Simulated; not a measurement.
Geometry relaxation, with input and output: SiN2H5SF

SiN2H5SF, computed with RKS BHLYP-D4/def2-SVP.

It belongs to a series of runs on one base structure; here: end point A relaxed. Figures and captions count atoms from 1; the log counts them from 0 in places.

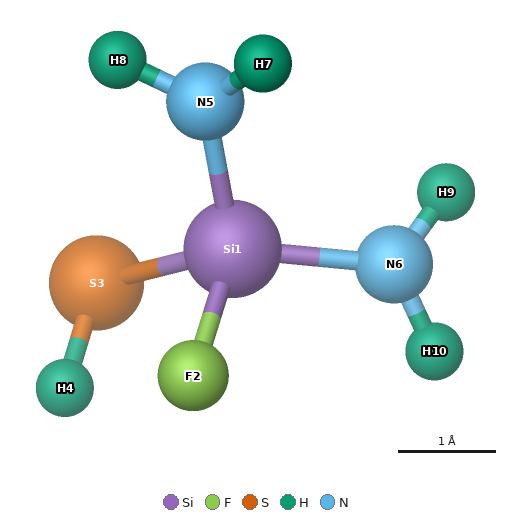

**Figure 1.** The input geometry (ball-and-stick view, seen at a tilt; atoms are numbered from 1 in the order of the input). Bond lengths as drawn: F–Si 1.65 Å, H–N 1.00 to 1.01 Å, H–S 1.35 Å, N–Si 1.69 Å and S–Si 2.13 Å.

Key numbers

| quantity | value |
| --- | --- |
| outcome | converged |
| total energy | −24482.9562 eV |
| mean-field energy | −24482.6416 eV |
| largest force (length of the vector) at the end | 0.018 eV/Å |
| hardware | 2 threads of Arm Neoverse V1, 24 GiB of memory available, shared host |
| wall time | 41 s (CPU time 79 s) |
| peak memory | 0.23 GiB |

The input
```yaml
crystal:
  periodic: [false, false, false]
  atoms:
    - { symbol: Si, position_ang: [0.179902, -0.085649, 0.059312] }
    - { symbol: F, position_ang: [1.612285, -0.701191, -0.488862] }
    - { symbol: S, position_ang: [0.579686, -0.361889, 2.132796] }
    - { symbol: H, position_ang: [1.746346, -0.885933, 1.694767] }
    - { symbol: "N", position_ang: [-0.115232, 1.550702, -0.234373] }
    - { symbol: "N", position_ang: [-1.007191, -0.985942, -0.748773] }
    - { symbol: H, position_ang: [-0.3915, 1.890704, -1.140004] }
    - { symbol: H, position_ang: [0.260456, 2.268494, 0.360244] }
    - { symbol: H, position_ang: [-1.976425, -0.719411, -0.716429] }
    - { symbol: H, position_ang: [-0.888226, -1.969784, -0.918678] }
basis:
  gaussian: { orbitals: def2-SVP }
hamiltonian:
  xc: { name: BHLYP }
  dispersion: d4
relax:
  f_tol: 0.03
  max_steps: 50
```

Command:
```bash
dft run input.yaml --threads 2 --pin off --max-ram 3072MiB --backend cpu --events-out ev --progress --plain --runs-dir out
```

The program's output
```
The last accepted step is kept in [file] (removed where the run ends without a failure and the disk answers)
Engine: dft, aarch64-unknown-linux-gnu
Functional definition: BHLYP
  parameter a = 0.5
  exchange = (1 - a)*b88_x + a*exact_x
  correlation = lyp_c
1073 factors; integrals over basis functions are off by at most 7.2e-4 eV
mean field evaluation 1: about -24475.2998 eV, gradient 6.2e1 eV
mean field evaluation 2: about -24475.5967 eV, gradient 6.0e1 eV
mean field evaluation 4: about -24482.4912 eV, gradient 9.1e-1 eV
mean field evaluation 8: about -24482.5220 eV, gradient 5.1e-2 eV
mean field evaluation 16: about -24482.5220 eV, gradient 3.5e-5 eV
mean field -24482.52203909 eV, -899.7160900872 hartree, gradient 3.5e-5 eV, S^2 0.000000; 0 other end points of the search recorded, 0 dependent functions left out
the calculation of the forces begins
reference -24482.52219592 eV, -899.7160958506 hartree; 29, 29 occupied and 74, 74 virtual orbitals, 1073 factors
relax step   1: F+E_penalty+E_count = -24482.83653119 eV  Δ(F+E_penalty+E_count) = +0.000e0 eV  max|allowed force component| = 7.612e-1 eV/Å  Δτ_max = 0.0000 Å  (26 SCF iters, accepted)
these checks for a lower state are left out or cut short: starts, cluster_reference, orbital_swaps, neighbouring_geometries, increment
1073 factors; integrals over basis functions are off by at most 4.5e-4 eV
mean field -24482.60746712 eV, -899.7192295091 hartree, gradient 1.4e-5 eV, S^2 0.000000; 0 other end points of the search recorded, 0 dependent functions left out
[... from here on the field's lines of each further geometry are left out, up to the last ...]
relax step   2: F+E_penalty+E_count = -24482.92136538 eV  Δ(F+E_penalty+E_count) = -8.483e-2 eV  max|allowed force component| = 7.038e-1 eV/Å  Δτ_max = 0.1953 Å  (30 SCF iters, accepted)
relax step   3: F+E_penalty+E_count = -24482.70257366 eV  Δ(F+E_penalty+E_count) = +2.188e-1 eV  max|allowed force component| = 3.597e0 eV/Å  Δτ_max = 0.1998 Å  (29 SCF iters, rejected (line search))
relax step   4: F+E_penalty+E_count = -24482.94341193 eV  Δ(F+E_penalty+E_count) = -2.205e-2 eV  max|allowed force component| = 1.488e-1 eV/Å  Δτ_max = 0.0733 Å  (30 SCF iters, accepted)
relax step   5: F+E_penalty+E_count = -24482.94531449 eV  Δ(F+E_penalty+E_count) = -1.903e-3 eV  max|allowed force component| = 7.468e-2 eV/Å  Δτ_max = 0.0338 Å  (31 SCF iters, accepted)
relax step   6: F+E_penalty+E_count = -24482.94915276 eV  Δ(F+E_penalty+E_count) = -3.838e-3 eV  max|allowed force component| = 1.015e-1 eV/Å  Δτ_max = 0.1140 Å  (30 SCF iters, accepted)
relax step   7: F+E_penalty+E_count = -24482.94846576 eV  Δ(F+E_penalty+E_count) = +6.870e-4 eV  max|allowed force component| = 3.248e-1 eV/Å  Δτ_max = 0.1205 Å  (30 SCF iters, rejected (line search))
relax step   8: F+E_penalty+E_count = -24482.95271743 eV  Δ(F+E_penalty+E_count) = -3.565e-3 eV  max|allowed force component| = 5.321e-2 eV/Å  Δτ_max = 0.0603 Å  (30 SCF iters, accepted)
relax step   9: F+E_penalty+E_count = -24482.95491408 eV  Δ(F+E_penalty+E_count) = -2.197e-3 eV  max|allowed force component| = 3.327e-2 eV/Å  Δτ_max = 0.1000 Å  (30 SCF iters, accepted)
relax step  10: F+E_penalty+E_count = -24482.95420041 eV  Δ(F+E_penalty+E_count) = +7.137e-4 eV  max|allowed force component| = 8.510e-2 eV/Å  Δτ_max = 0.0538 Å  (31 SCF iters, rejected (line search))
relax step  11: F+E_penalty+E_count = -24482.95532968 eV  Δ(F+E_penalty+E_count) = -4.156e-4 eV  max|allowed force component| = 4.347e-2 eV/Å  Δτ_max = 0.0262 Å  (31 SCF iters, accepted)
relax step  12: F+E_penalty+E_count = -24482.95580804 eV  Δ(F+E_penalty+E_count) = -4.784e-4 eV  max|allowed force component| = 6.379e-2 eV/Å  Δτ_max = 0.0319 Å  (31 SCF iters, accepted)
the calculation of the forces begins
reference -24482.64164927 eV, -899.7204856800 hartree; 29, 29 occupied and 74, 74 virtual orbitals, 1073 factors
relax step  13: F+E_penalty+E_count = -24482.95604071 eV  Δ(F+E_penalty+E_count) = -2.327e-4 eV  max|allowed force component| = 1.284e-2 eV/Å  Δτ_max = 0.0156 Å  (31 SCF iters, accepted)
```

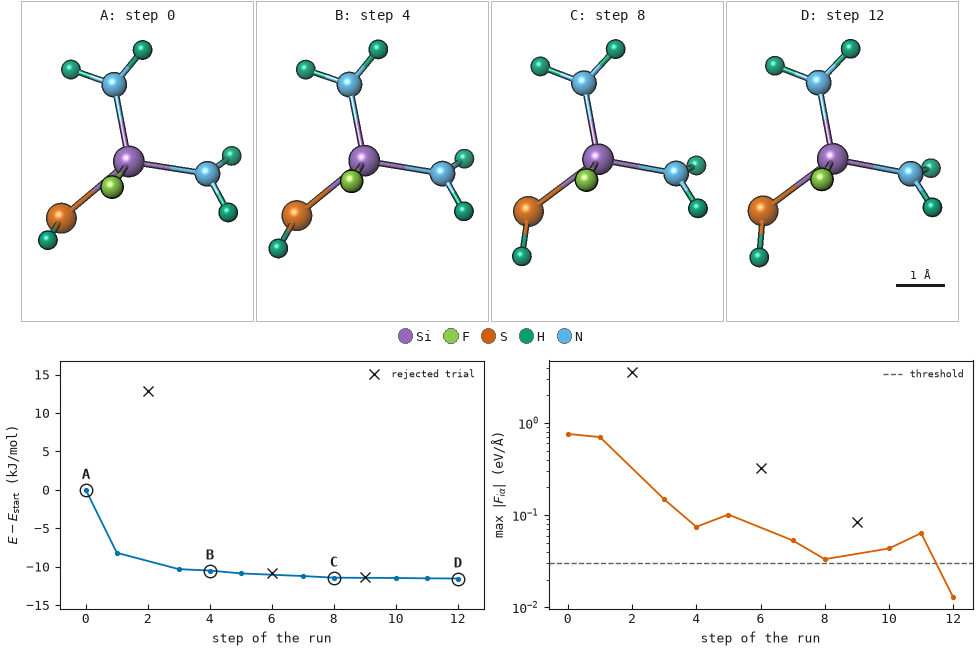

**Figure 2.** Frames of the relaxation (ball-and-stick view, seen at a tilt) above the curves, on which the letters mark them (the first geometry is step 0 here and step 1 in the log).

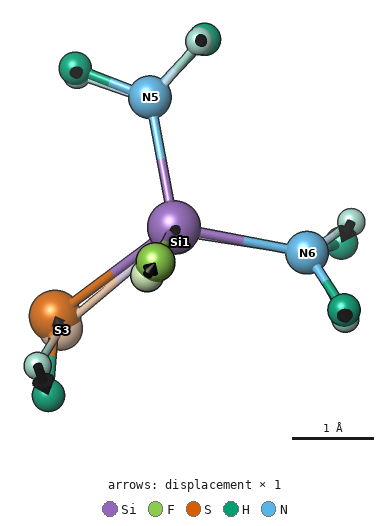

**Figure 3.** Start (faint) and end (solid) with the displacements as black arrows, at true length (ball-and-stick view, seen at a tilt). The two geometries are laid on each other by the best rigid fit. The atom that moves furthest after the best rigid fit is H4 (0.50 Å). By element the largest moves are H 0.50 Å, F 0.22 Å, S 0.17 Å, Si 0.10 Å, N 0.05 Å. Among the contacts that change: Si1–F2 1.653 → 1.619 Å, S3–H4 1.352 → 1.341 Å, Si1–S3 2.130 → 2.140 Å, Si1–N6 1.695 → 1.699 Å. Among the angles that change: Si1–S3–H4 84.1° → 94.5°, F2–Si1–S3 96.4° → 104.3°, S3–Si1–N5 109.1° → 104.7°. The energy falls by 11.5 kJ/mol in 12 geometry steps. Largest force component: 0.76 eV/Å at the start, 0.013 eV/Å at the end. The line search rejected the trial steps at points 2, 6, 9 (counted from 0) and went back. (Atoms are counted from 1 in the order of the input.)

```
1073 factors; integrals over basis functions are off by at most 4.5e-4 eV
mean field -24482.64148926 eV, -899.7204797998 hartree, gradient 8.3e-6 eV, S^2 0.000000; 1 other end points of the search recorded, 0 dependent functions left out
the calculation of the forces begins
reference -24482.64164927 eV, -899.7204856800 hartree; 29, 29 occupied and 74, 74 virtual orbitals, 1073 factors
Total energy: -24482.95620072 eV, -899.7320452328 hartree
Atom 0 at     0.248478    -0.043253    -0.007502 Å, force    -0.012025     0.001128    -0.004128 eV/Å
Atom 1 at     1.593870    -0.621820    -0.696646 Å, force     0.012836    -0.004641    -0.012264 eV/Å
Atom 2 at     0.624041    -0.195015     2.093429 Å, force    -0.003512     0.000454     0.002536 eV/Å
Atom 3 at     1.497055    -1.205303     1.971715 Å, force    -0.000503    -0.000866     0.002843 eV/Å
Atom 4 at    -0.098155     1.589340    -0.262764 Å, force     0.001866     0.005188     0.004299 eV/Å
Atom 5 at    -0.976886    -0.974774    -0.727624 Å, force     0.003035     0.006947     0.007358 eV/Å
Atom 6 at    -0.529329     1.905161    -1.114623 Å, force    -0.000141    -0.001052    -0.000364 eV/Å
Atom 7 at     0.351274     2.326512     0.251308 Å, force     0.000401     0.000943     0.000591 eV/Å
Atom 8 at    -1.937457    -0.879165    -0.446184 Å, force    -0.000696    -0.004971    -0.002819 eV/Å
Atom 9 at    -0.772789    -1.901581    -1.061109 Å, force    -0.001262    -0.003130     0.001947 eV/Å
Dipole moment:    -0.341594     0.039260    -0.184065 e Å
```

Trajectory as extended XYZ (Å, eV, eV/Å), 13 frames, from step=1 to step=13
```
10
Properties=species:S:1:pos:R:3:forces:R:3 step=1 energy=-24482.83653
Si    0.1799   -0.0856    0.0593    0.7233  -0.3123  -0.2846
F     1.6123   -0.7012   -0.4889   -0.7612   0.3566  -0.1928
S     0.5797   -0.3619    2.1328    0.2021  -0.0811  -0.0560
H     1.7463   -0.8859    1.6948   -0.1813   0.0450   0.5370
N    -0.1152    1.5507   -0.2344    0.0028  -0.0068  -0.0081
N    -1.0072   -0.9859   -0.7488   -0.0238   0.0245  -0.0098
H    -0.3915    1.8907   -1.1400   -0.0001  -0.0034   0.0085
H     0.2605    2.2685    0.3602    0.0012  -0.0059  -0.0030
H    -1.9764   -0.7194   -0.7164    0.0267  -0.0081   0.0131
H    -0.8882   -1.9698   -0.9187    0.0105  -0.0085  -0.0042
10
Properties=species:S:1:pos:R:3:forces:R:3 step=2 energy=-24482.92136
Si    0.2002   -0.0893    0.0257    0.7038  -0.3182  -0.3889
F     1.5963   -0.6764   -0.6168   -0.6280   0.2887   0.2286
S     0.5675   -0.3506    2.1169    0.4477  -0.1838  -0.0545
H     1.7808   -0.9211    1.8838   -0.4955   0.2121   0.1392
N    -0.1182    1.5478   -0.2394    0.0138   0.0309   0.0468
N    -1.0106   -0.9828   -0.7549   -0.0530  -0.0068   0.0080
H    -0.4154    1.8951   -1.1357   -0.0010  -0.0146   0.0131
H     0.2716    2.2615    0.3512   -0.0069   0.0016  -0.0075
H    -1.9791   -0.7194   -0.6916    0.0232  -0.0179   0.0244
H    -0.8929   -1.9646   -0.9390   -0.0040   0.0081  -0.0092
10
Properties=species:S:1:pos:R:3:forces:R:3 step=3 energy=-24482.70257 accepted=F
Si    0.3039   -0.1291   -0.0902   -3.5973   1.5753   2.0656
F     1.5732   -0.6193   -0.7972    2.8378  -1.2210  -1.3108
S     0.5059   -0.2515    2.0577   -0.2325   0.1073  -0.2496
H     1.6506   -0.8962    2.0332    0.7053  -0.4696   0.1197
N    -0.0738    1.5173   -0.2198   -0.0943   0.0624  -0.5541
N    -0.9976   -1.0014   -0.7586   -0.0655   0.0309  -0.1207
H    -0.4434    1.9065   -1.0735    0.0574   0.0298   0.0808
H     0.3330    2.2075    0.3852    0.0119  -0.0033   0.0318
H    -1.9585   -0.7604   -0.5409    0.4519  -0.1016  -0.0304
H    -0.8932   -1.9733   -0.9958   -0.0746  -0.0100  -0.0323
10
Properties=species:S:1:pos:R:3:forces:R:3 step=4 energy=-24482.94341
Si    0.2241   -0.0911   -0.0028   -0.0458   0.0157   0.0299
F     1.5916   -0.6535   -0.6607    0.0109  -0.0125  -0.0111
S     0.5634   -0.3322    2.1017    0.1349  -0.0355  -0.0129
H     1.7489   -0.9493    1.9434   -0.1488   0.0574  -0.0017
N    -0.1120    1.5479   -0.2441    0.0183  -0.0071   0.0036
N    -1.0072   -0.9844   -0.7551   -0.0161   0.0021  -0.0289
H    -0.4248    1.9015   -1.1326   -0.0071  -0.0071   0.0109
H     0.2791    2.2591    0.3482    0.0031   0.0056   0.0000
H    -1.9756   -0.7354   -0.6408    0.0616  -0.0216   0.0172
H    -0.8873   -1.9624   -0.9572   -0.0110   0.0029  -0.0070
10
Properties=species:S:1:pos:R:3:forces:R:3 step=5 energy=-24482.94531
Si    0.2273   -0.0879   -0.0029   -0.0747   0.0487   0.0413
F     1.5943   -0.6488   -0.6620    0.0221  -0.0260  -0.0066
S     0.5665   -0.3178    2.1026    0.0402   0.0095  -0.0274
H     1.7252   -0.9718    1.9347   -0.0260  -0.0060   0.0126
N    -0.1113    1.5503   -0.2451    0.0146  -0.0037   0.0028
N    -1.0028   -0.9844   -0.7533    0.0159  -0.0130  -0.0384
H    -0.4313    1.9016   -1.1318   -0.0074  -0.0043   0.0067
H     0.2824    2.2633    0.3433    0.0024   0.0036  -0.0027
H    -1.9707   -0.7432   -0.6265    0.0180  -0.0101   0.0203
H    -0.8794   -1.9612   -0.9590   -0.0051   0.0012  -0.0085
10
Properties=species:S:1:pos:R:3:forces:R:3 step=6 energy=-24482.94915
Si    0.2336   -0.0730   -0.0038   -0.0389   0.0782   0.0451
F     1.6000   -0.6316   -0.6646    0.0334  -0.0501  -0.0258
S     0.5876   -0.2707    2.1013    0.1015  -0.0646  -0.0436
H     1.6593   -1.0648    1.9310   -0.0964   0.0593   0.0393
N    -0.1128    1.5620   -0.2526    0.0013   0.0090   0.0124
N    -0.9900   -0.9832   -0.7488    0.0091  -0.0244  -0.0325
H    -0.4564    1.9041   -1.1341   -0.0062  -0.0061   0.0158
H     0.2896    2.2819    0.3220   -0.0002  -0.0029  -0.0177
H    -1.9583   -0.7691   -0.5843   -0.0143  -0.0054   0.0166
H    -0.8525   -1.9556   -0.9662    0.0106   0.0070  -0.0097
10
Properties=species:S:1:pos:R:3:forces:R:3 step=7 energy=-24482.94847 accepted=F
Si    0.2422   -0.0570   -0.0067    0.0354   0.0602   0.0247
F     1.6068   -0.6162   -0.6733   -0.0038  -0.0380  -0.0236
S     0.6102   -0.2250    2.0976    0.3123  -0.3231  -0.0841
H     1.5837   -1.1582    1.9400   -0.3248   0.3136   0.0788
N    -0.1133    1.5748   -0.2598   -0.0041   0.0331   0.0029
N    -0.9769   -0.9806   -0.7442   -0.1035  -0.0210   0.0089
H    -0.4917    1.9066   -1.1317    0.0136  -0.0172   0.0465
H     0.3058    2.3020    0.2940   -0.0133  -0.0111  -0.0355
H    -1.9451   -0.8005   -0.5320    0.0696  -0.0287  -0.0148
H    -0.8216   -1.9457   -0.9838    0.0187   0.0321  -0.0038
10
Properties=species:S:1:pos:R:3:forces:R:3 step=8 energy=-24482.95272
Si    0.2345   -0.0638   -0.0031   -0.0094   0.0368  -0.0532
F     1.5922   -0.6350   -0.6752    0.0070  -0.0083   0.0022
S     0.5946   -0.2451    2.0975    0.0523  -0.0245   0.0451
H     1.6162   -1.1029    1.9489   -0.0458   0.0196   0.0074
N    -0.1122    1.5714   -0.2511    0.0281   0.0092   0.0139
N    -0.9880   -0.9793   -0.7453   -0.0046  -0.0114  -0.0105
H    -0.4792    1.9055   -1.1262   -0.0082  -0.0064   0.0093
H     0.3194    2.2948    0.2979   -0.0164  -0.0140  -0.0166
H    -1.9574   -0.8084   -0.5393    0.0068  -0.0181   0.0038
H    -0.8202   -1.9371   -1.0042   -0.0098   0.0170  -0.0014
10
Properties=species:S:1:pos:R:3:forces:R:3 step=9 energy=-24482.95491
Si    0.2502   -0.0543   -0.0105   -0.0067   0.0273   0.0333
F     1.6045   -0.6299   -0.6852   -0.0305  -0.0055  -0.0231
S     0.6199   -0.2104    2.0932   -0.0108  -0.0017   0.0034
H     1.5473   -1.1712    1.9732   -0.0081   0.0011  -0.0112
N    -0.1021    1.5784   -0.2605    0.0002   0.0062  -0.0179
N    -0.9795   -0.9728   -0.7404    0.0279  -0.0315  -0.0038
H    -0.5218    1.8995   -1.1166    0.0093  -0.0057   0.0178
H     0.3276    2.3146    0.2717    0.0059  -0.0072  -0.0055
H    -1.9433   -0.8357   -0.4886   -0.0030   0.0067   0.0060
H    -0.8028   -1.9180   -1.0363    0.0158   0.0103   0.0012
10
Properties=species:S:1:pos:R:3:forces:R:3 step=10 energy=-24482.95420 accepted=F
Si    0.2529   -0.0407   -0.0059   -0.0359  -0.0486  -0.0532
F     1.6070   -0.6088   -0.6878   -0.0172  -0.0051  -0.0015
S     0.6133   -0.2285    2.0960   -0.0257   0.0851   0.0053
H     1.5134   -1.2117    1.9633    0.0199  -0.0213  -0.0180
N    -0.1018    1.5897   -0.2681    0.0084  -0.0096   0.0425
N    -0.9728   -0.9690   -0.7341    0.0485   0.0395   0.0117
H    -0.5386    1.8990   -1.1201    0.0188  -0.0182   0.0187
H     0.3422    2.3325    0.2421    0.0007   0.0089   0.0081
H    -1.9336   -0.8488   -0.4638   -0.0210  -0.0084   0.0026
H    -0.7819   -1.9135   -1.0216    0.0034  -0.0223  -0.0162
10
Properties=species:S:1:pos:R:3:forces:R:3 step=11 energy=-24482.95533
Si    0.2496   -0.0502   -0.0068   -0.0325   0.0326  -0.0052
F     1.5996   -0.6265   -0.6899   -0.0078  -0.0013   0.0117
S     0.6151   -0.2055    2.0965    0.0381  -0.0435  -0.0374
H     1.5266   -1.1806    1.9602   -0.0165   0.0136   0.0334
N    -0.1009    1.5822   -0.2588    0.0018   0.0161  -0.0148
N    -0.9767   -0.9734   -0.7368   -0.0122  -0.0166   0.0163
H    -0.5247    1.8998   -1.1139    0.0072   0.0010   0.0039
H     0.3404    2.3193    0.2628   -0.0030  -0.0090  -0.0022
H    -1.9401   -0.8500   -0.4743    0.0236  -0.0100  -0.0067
H    -0.7889   -1.9148   -1.0390    0.0013   0.0170   0.0011
10
Properties=species:S:1:pos:R:3:forces:R:3 step=12 energy=-24482.95581
Si    0.2444   -0.0434   -0.0096    0.0638  -0.0068   0.0327
F     1.5929   -0.6233   -0.6943   -0.0240   0.0091  -0.0095
S     0.6215   -0.1979    2.0911   -0.0176   0.0140   0.0119
H     1.5053   -1.1971    1.9636    0.0118  -0.0144   0.0040
N    -0.0994    1.5897   -0.2617   -0.0123   0.0075  -0.0200
N    -0.9784   -0.9762   -0.7288   -0.0275  -0.0076  -0.0168
H    -0.5205    1.9107   -1.1168    0.0009   0.0019   0.0075
H     0.3486    2.3221    0.2600    0.0023   0.0101  -0.0005
H    -1.9413   -0.8767   -0.4568    0.0032   0.0046   0.0028
H    -0.7730   -1.9078   -1.0468   -0.0006  -0.0182  -0.0121
10
Properties=species:S:1:pos:R:3:forces:R:3 step=13 energy=-24482.95604
Si    0.2485   -0.0433   -0.0075   -0.0120   0.0011  -0.0041
F     1.5939   -0.6218   -0.6966    0.0128  -0.0046  -0.0123
S     0.6240   -0.1950    2.0934   -0.0035   0.0005   0.0025
H     1.4971   -1.2053    1.9717   -0.0005  -0.0009   0.0028
N    -0.0982    1.5893   -0.2628    0.0019   0.0052   0.0043
N    -0.9769   -0.9748   -0.7276    0.0030   0.0069   0.0074
H    -0.5293    1.9052   -1.1146   -0.0001  -0.0011  -0.0004
H     0.3513    2.3265    0.2513    0.0004   0.0009   0.0006
H    -1.9375   -0.8792   -0.4462   -0.0007  -0.0050  -0.0028
H    -0.7728   -1.9016   -1.0611   -0.0013  -0.0031   0.0019
```
